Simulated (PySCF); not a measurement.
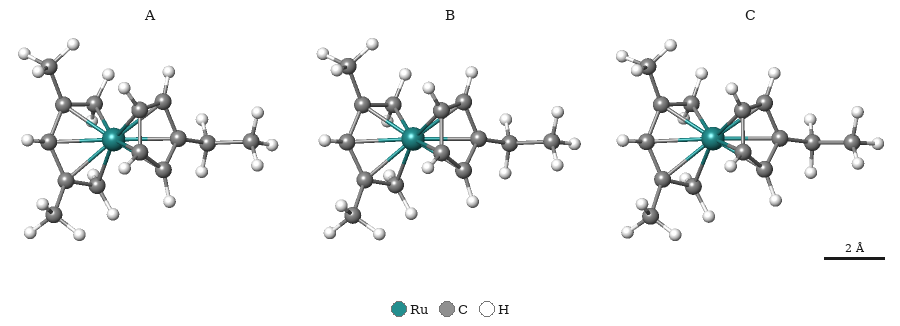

3 geometries from one relaxation of C14H20Ru, in shuffled order. The picture is a ball-and-stick view, seen face on.

The start comes from GFN2-xTB. Its atoms were then displaced at random by about 0.03 Å.

Level of theory: PBE0-D3(BJ)/def2-SVP geometry optimisation, gas phase in PySCF 2.14.0, density-fitted response routines. 

### Put them in the order of the run, from the start to the converged end.

C, B, A. They are steps 0, 1, 12, at +206.8 kJ/mol, +21.3 kJ/mol relative to the last. The largest move after the best rigid fit is that of an H atom, 0.31 Å. By element the largest moves are H 0.31 Å, C 0.24 Å, Ru 0.04 Å. Near-neighbour distances that change, for instance: C–H 1.247 → 1.101 Å, C–H 0.998 → 1.101 Å, C–Ru 2.228 → 2.137 Å, C–H 1.181 → 1.100 Å. Among the angles between lasting bonds that change: Ru–C–H 133.3° → 123.1°, C–C–H 121.1° → 111.1°, H–C–H 115.2° → 105.8°. Over 12 geometry steps the energy falls by 206.8 kJ/mol. The run took 18 min on 2 threads of Intel(R) Xeon(R) Platinum 8259CL CPU @ 2.50GHz, on a shared host.
